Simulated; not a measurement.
**Single-point calculation of GdBr₃ (part 1 of 2)**

- system: GdBr₃ (8 atoms in the cell)
- method: DFT PBE+U, scalar-relativistic, plane waves, PAW, Ueff = 4 eV on Gd f, spin-polarised

The structure was built on a prototype by a generator; it need not be a known phase. Figures and captions count atoms from 1; the log counts them from 0 in places.

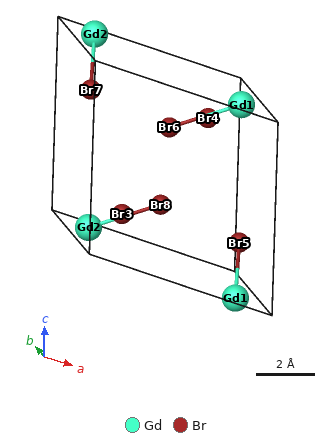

**Figure 1.** The structure (ball-and-stick view of the cell of the calculation, seen slightly off an axis; atoms are numbered from 1 in the order of the input). An atom can appear more than once, as a periodic image. Near neighbours in the periodic cell (some may lie outside the picture): Gd has 6 Br at 2.73 to 2.74 Å; Br has 2 Gd at 2.73 to 2.74 Å.

## The input
```yaml
crystal:
  lattice:
    - [3.49701479, -6.05147943, 0.0]
    - [3.49701479, 6.05147943, 0.0]
    - [-2.27693989, 0.0, 6.9050375]
  atoms:
    - { symbol: Gd, position: [0.8338, 0.1662, 0.0], spin: 7.0 }
    - { symbol: Gd, position: [0.1662, 0.8338, 0.0], spin: 7.0 }
    - { symbol: Br, position: [0.2147, 0.2147, 0.2263] }
    - { symbol: Br, position: [0.7853, 0.7853, 0.7737] }
    - { symbol: Br, position: [0.93049, 0.57311, 0.2248] }
    - { symbol: Br, position: [0.42689, 0.06951, 0.7752] }
    - { symbol: Br, position: [0.06951, 0.42689, 0.7752] }
    - { symbol: Br, position: [0.57311, 0.93049, 0.2248] }
basis:
  ecutwfc: 420
kpoints:
  mp_grid: { grid: [4, 4, 4] }
hamiltonian:
  xc: pbe
  hubbard: { sites: [{ species: Gd, l: f, u_eff: 4.0 }] }
scf:
  occupations: { method: gaussian, width: 0.1 }
  lower_state_search: "off"
output:
  forces: true
  stress: true
  eigenvalues: true
  populations: true
  hubbard: { sites: [{ species: Gd, l: f }] }
magnetization:
  spin_polarized: true
```

Hardware: 8 threads of Arm Neoverse V2, 24 GiB of memory available, shared host.

Launched with:
```bash
dft run input.yaml --threads 8 --pin off --max-ram 14336MiB --backend cpu --events-out ev --progress --plain --runs-dir out
```

## The program's output
```
Gd: projections on atomic orbitals take those of the free atom [Kr 4d10] 4f7 5s2 5p6 5d1 6s2, of charge +0.00 (hamiltonian.pseudopotentials.projection_atoms); the dataset's partial waves leave at most 2.5e-4 of an orbital's norm unspanned inside its sphere
Br: projections on atomic orbitals take those of the free atom [Ar 3d10] 4s2 4p5, of charge +0.00 (hamiltonian.pseudopotentials.projection_atoms); the dataset's partial waves leave at most 2.8e-6 of an orbital's norm unspanned inside its sphere
Engine: dft, aarch64-unknown-linux-gnu
Pseudopotentials: kind: paw
Pseudopotential: Gd, paw, valence charge 18, recommended cutoff 420 eV (normal), Gd.paw
Pseudopotential: Br, paw, valence charge 7, recommended cutoff 420 eV (normal), Br.paw
Functional definition: PBE
  parameter kappa = 0.804
  parameter beta = 0.06672455060314922
  exchange = pbe_x(kappa = kappa, mu = beta*pi^2/3)
  correlation = pbe_c(beta = beta)
Crystal: 8 atoms, lattice volume = 292.250 Å³
Basis set: ecut = 420 eV, 5737 PW (Γ), exchange–correlation on 96×96×100 points (8 copies of the dense FFT grid, shifted against one another)
Bands: 56, of which v1, the nominal top of the filled ones, is band 39 counted from 1 (38 counted from 0)
Symmetry: 4 space group operations
Space group: C2/m (ITA 12), of the structure as read, at distance tolerance 6.6e-5 Å
Magnetic group: BNS 12.58 (UNI 65), of the structure as read, at distance tolerance 6.6e-5 Å
k-points: 24 of 64
Non-local potential: Gd, projectors of the file, l = 0: 3, l = 1: 2, l = 2: 2, l = 3: 3
Non-local potential: Br, projectors of the file, l = 0: 2, l = 1: 2, l = 2: 2
PAW form: soft (Blöchl's): semilocal exchange-correlation on the pseudo side does not see the compensation charge
PAW one-centre angular grid: Gd, 590 points (default); XC on 64 Gauss nodes
PAW one-centre angular grid: Br, 110 points (default); XC on 64 Gauss nodes
Initial density: superposition of atomic densities (chi_scale 0.1, normalization cell, long waves kept (reshape's long-wave potential 0.09 eV rms))
Starting moments: Σ|m| = 14 μB on 2 of 8 sites
Initial wavefunctions: pseudopotential atomic-orbital guess
Functional: x = pbe(κ = 0.804, μ = 0.2195149727645171), c = pbe(β = 0.06672455060314922)
SCF iter   1: F=—  HF=-35402.711987 eV  |F-HF|=—  |Δ(HF+E_count)|=         —  Δρ=3.88e-1 (↑1.39e-1 ↓3.88e-1)  dr2=1.17e3  dr2_m=4.86e1  M=1.568 μB ∫|m|=1.907 μB  β_m=0.30  ethr=3.10e-3  ⟨swp⟩=8.9  Hψ=12340  notcnv=0
preconditioner: auto → Kerker (q_TF=auto, 2.189 Å⁻¹)  [metal: Δε(μ)=0.005 eV  Ē_g=8.099 eV  σ=0.100 eV  W_gap=0.03  n_scr=58 (ndim 8)  ℏωp=17.1 eV  f_vac=0.128  D(μ)=9.40/eV (n_scr^D=76)]
spin=Collinear: Kerker preconditioning applied to the charge; magnetization (m = ρ↑ − ρ↓) channel mixes plain (no charge-response kernel on spin).
SCF iter   2: F=—  HF=-35565.760856 eV  |F-HF|=—  |Δ(HF+E_count)|=    1.63e2  Δρ=4.18e-1 (↑4.18e-1 ↓2.41e-1)  dr2=1.19e3  dr2_m=2.41e1  M=2.332 μB ∫|m|=2.419 μB  β_m=0.30  ethr=3.10e-3  ⟨swp⟩=13.5  Hψ=14727  notcnv=0  defer=346
SCF iter   3: F=—  HF=-35377.462505 eV  |F-HF|=—  |Δ(HF+E_count)|=    1.88e2  Δρ=2.18e-1 (↑1.20e-1 ↓2.18e-1)  dr2=2.53e1  dr2_m=7.58e1  M=14.000 μB ∫|m|=14.221 μB  β_m=1.00  ethr=3.10e-3  ⟨swp⟩=7.9  Hψ=10786  notcnv=0  defer=326
SCF iter   4: F=—  HF=-35354.270174 eV  |F-HF|=—  |Δ(HF+E_count)|=    2.32e1  Δρ=4.49e-2 (↑1.61e-2 ↓4.49e-2)  dr2=4.51e0  dr2_m=2.10e0  M=14.000 μB ∫|m|=14.442 μB  β_m=1.00  ethr=3.10e-3  ⟨swp⟩=5.6  Hψ=7743  notcnv=0  defer=332
SCF iter   5: F=—  HF=-35365.130626 eV  |F-HF|=—  |Δ(HF+E_count)|=    1.09e1  Δρ=2.51e-2 (↑1.02e-2 ↓2.51e-2)  dr2=5.35e0  dr2_m=1.94e-1  M=14.000 μB ∫|m|=14.002 μB  β_m=0.30  ethr=3.10e-3  ⟨swp⟩=4.0  Hψ=7413  notcnv=0  defer=333
Mixer restart at iter 5: flushing history
spin-set hold released at iteration 5 (site moments contracting): the magnetisation degrees of freedom join the quasi-Newton model from the next iteration; the mixer history was flushed
SCF iter   6: F=—  HF=-35371.068911 eV  |F-HF|=—  |Δ(HF+E_count)|=    5.94e0  Δρ=9.74e-3 (↑3.80e-3 ↓9.74e-3)  dr2=7.89e-1  dr2_m=3.24e-2  M=14.000 μB ∫|m|=14.252 μB  β_m=0.55  ethr=3.10e-3  ⟨swp⟩=3.6  Hψ=5858  notcnv=0  defer=331
SCF iter   7: F=—  HF=-35378.794656 eV  |F-HF|=—  |Δ(HF+E_count)|=    7.73e0  Δρ=1.55e-2 (↑9.11e-3 ↓1.55e-2)  dr2=2.14e0  dr2_m=3.43e-2  M=14.000 μB ∫|m|=14.055 μB  β_m=0.56  ethr=1.01e-3  ⟨swp⟩=4.0  Hψ=7244  notcnv=0  defer=334
SCF iter   8: F=—  HF=-35378.047880 eV  |F-HF|=—  |Δ(HF+E_count)|=   7.47e-1  Δρ=8.09e-3 (↑1.40e-3 ↓8.09e-3)  dr2=3.89e-1  dr2_m=4.03e-2  M=14.000 μB ∫|m|=14.263 μB  β_m=0.59  ethr=1.01e-3  ⟨swp⟩=4.2  Hψ=5986  notcnv=0  defer=339
SCF iter   9: F=—  HF=-35377.993399 eV  |F-HF|=—  |Δ(HF+E_count)|=   5.45e-2  Δρ=4.16e-3 (↑1.19e-3 ↓4.16e-3)  dr2=1.51e-1  dr2_m=1.42e-2  M=14.000 μB ∫|m|=14.263 μB  β_m=0.80  ethr=4.99e-4  ⟨swp⟩=3.5  Hψ=4888  notcnv=0  defer=310
SCF iter  10: F=—  HF=-35377.987025 eV  |F-HF|=—  |Δ(HF+E_count)|=   6.37e-3  Δρ=1.15e-3 (↑7.59e-4 ↓1.15e-3)  dr2=1.33e-2  dr2_m=1.95e-3  M=14.000 μB ∫|m|=14.248 μB  β_m=0.90  ethr=1.93e-4  ⟨swp⟩=2.9  Hψ=4428  notcnv=0  defer=310
SCF iter  11: F=—  HF=-35377.992045 eV  |F-HF|=—  |Δ(HF+E_count)|=   5.02e-3  Δρ=1.09e-3 (↑1.93e-4 ↓1.09e-3)  dr2=4.77e-3  dr2_m=8.19e-4  M=14.000 μB ∫|m|=14.248 μB  β_m=0.95  ethr=1.71e-5  ⟨swp⟩=2.2  Hψ=4493  notcnv=0  defer=310
SCF iter  12: F=—  HF=-35377.993714 eV  |F-HF|=—  |Δ(HF+E_count)|=   1.67e-3  Δρ=8.79e-4 (↑8.47e-5 ↓8.79e-4)  dr2=3.41e-3  dr2_m=4.56e-4  M=14.000 μB ∫|m|=14.248 μB  β_m=0.90  ethr=6.11e-6  ⟨swp⟩=2.2  Hψ=3524  notcnv=0  defer=296
SCF iter  13: F=—  HF=-35377.992883 eV  |F-HF|=—  |Δ(HF+E_count)|=   8.30e-4  Δρ=3.68e-4 (↑4.24e-5 ↓3.68e-4)  dr2=7.10e-4  dr2_m=9.04e-5  M=14.000 μB ∫|m|=14.248 μB  β_m=0.95  ethr=4.38e-6  ⟨swp⟩=2.5  Hψ=3663  notcnv=0  defer=290
SCF iter  14: F=—  HF=-35377.992740 eV  |F-HF|=—  |Δ(HF+E_count)|=   1.44e-4  Δρ=4.97e-5 (↑3.41e-5 ↓4.97e-5)  dr2=3.44e-5  dr2_m=1.13e-6  M=14.000 μB ∫|m|=14.250 μB  β_m=0.97  ethr=9.11e-7  ⟨swp⟩=2.6  Hψ=4352  notcnv=0  defer=282
SCF iter  15: F=—  HF=-35377.992741 eV  |F-HF|=—  |Δ(HF+E_count)|=   1.71e-6  Δρ=1.08e-5 (↑1.08e-5 ↓1.03e-5)  dr2=4.37e-6  dr2_m=2.35e-8  M=14.000 μB ∫|m|=14.250 μB  β_m=0.99  ethr=4.41e-8  ⟨swp⟩=2.2  Hψ=4234  notcnv=0  defer=282
SCF iter  16: F=—  HF=-35377.992744 eV  |F-HF|=—  |Δ(HF+E_count)|=   2.20e-6  Δρ=5.24e-6 (↑5.24e-6 ↓3.35e-6)  dr2=4.72e-7  dr2_m=7.58e-9  M=14.000 μB ∫|m|=14.250 μB  β_m=0.99  ethr=5.61e-9  ⟨swp⟩=2.1  Hψ=3521  notcnv=0  defer=282
SCF iter  17: F=-35377.992744 eV  HF=-35377.992744 eV  |F-HF|=1.11e-8  |Δ(HF+E_count)|=   3.11e-7  Δρ=2.71e-6 (↑2.71e-6 ↓1.34e-6)  dr2=9.50e-8  dr2_m=2.48e-9  M=14.000 μB ∫|m|=14.250 μB  ethr=1.28e-10  ⟨swp⟩=15.7  Hψ=18239  notcnv=0
SCF 1 converged in 17 iterations: F = -35377.992744 eV  dr2 = 9.50e-8
  greatest PAW one-centre occupation: 0.999 electrons in one spin orbital (limit 2), on the Gd atom at site 1 (counted from 0), in its partial waves of l = 0
```

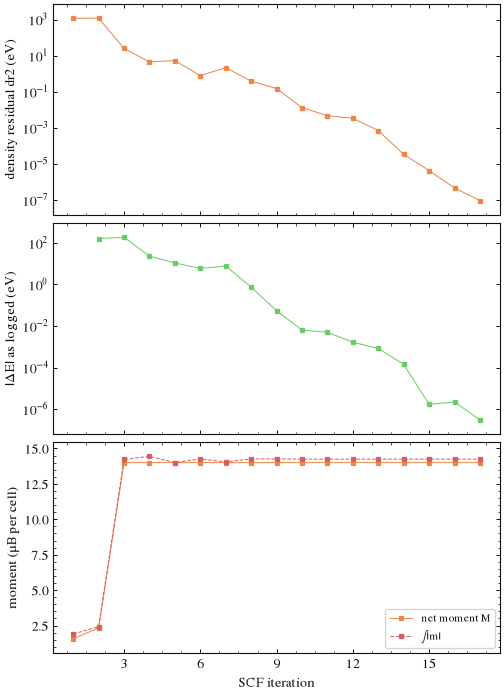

**Figure 2.** Convergence of the self-consistent field: density residual dr2, size of the energy change and magnetic moment against the SCF iteration. The residual comes down, with one marked jump up, by a factor of about 2.5, at step 7. The net moment goes from 1.6 to 14.0 μB per cell.

```
SCF converged after 17 iterations
Magnetization: 14.0000 μB (46.0000 up, 32.0000 down)
Absolute magnetization: 14.2494 μB (∫|ρ↑−ρ↓|, with the PAW one-centre terms)
Spin contamination: 0.0194 ħ² per cell (⟨S²⟩ above its minimum at these occupations)
Per-site moments (μB) at R_I (Å): [(6.94985064323532, 1.1267223818923189), (6.94985064323532, 1.1267223818923189), (-0.01639231971937974, 1.126722381892319), (-0.016392319719379447, 1.1267223818923189), (-0.016225685728107613, 1.1285345451940363), (-0.016225685728106877, 1.1285345451940363), (-0.0162256857281073, 1.1285345451940363), (-0.016225685728106957, 1.1285345451940363)]
Free energy (F): -35377.992744 eV
Harris-Foulkes:  -35377.992744 eV  (|F-HF|=1.11e-8)
Internal energy: -35377.992744 eV  (E = F + TS)
E sigma→0 (E₀):  -35377.992744 eV
Fermi energy:    4.073998 eV
--- Per-component energies (eV) ---
  E_band       = -505.783662
  E_kinetic    = 1618.322119
  E_local      = -8956.456154  (includes V_loc(G=0)·N_el)
  E_nonlocal   = 996.452057
  E_hartree    = 3636.469280
  E_xc         = -2059.986119
  E_vxc        = -1135.201314  (∫ρ·V_xc dr)
  E_hubbard    = 0.254681  (on-site DFT+U / exact-exchange correction)
  E_vhub       = -27.729164  (the Hubbard potential's part of the band-sum identity)
  E_paw        = -26376.349782  (= ΣΔE_a)
  E_vpaw       = -274.132585  (= ΣTr[D̂ρ^β])
  E_aug_tail   = -0.000001  (compensation charges beyond the density's cutoff)
  E_ewald      = -4236.698825
  E_smearing   = -0.000000  (= −TS)
  E_closure    = 0.000000  (closes the sum)
  Σ components = -35377.992744   (vs F -35377.992744, Δ=0.00e0)
--- Forces (eV/Å), atoms counted from 1 ---
  atom   1  Gd     0.00000000     0.06301436    -0.00000000
  atom   2  Gd    -0.00000000    -0.06301436     0.00000000
  atom   3  Br     0.51966034    -0.00000000     0.88420561
  atom   4  Br    -0.51966034     0.00000000    -0.88420561
  atom   5  Br    -0.25557512     0.43327079     0.84294298
  atom   6  Br     0.25557512     0.43327079    -0.84294298
  atom   7  Br     0.25557512    -0.43327079    -0.84294298
  atom   8  Br    -0.25557512    -0.43327079     0.84294298
  max |Σ_I F_I| component: 0.00e0 eV/Å
--- Stress (GPa, compression-positive) ---
        5.180242       0.000000       0.018301
        0.000000       5.279944       0.000000
        0.018300       0.000000       4.555900
  P = ⅓ Tr σ = 5.0054 GPa (50.054 kbar)
--- Band table (eV; the first three rows and the last of 48) ---
```

Timing: the PBE+U single point behind this (8 atoms in its input) took 14 s of wall time on 8 threads of Arm Neoverse V2. The machine was shared, and the program was a development build.
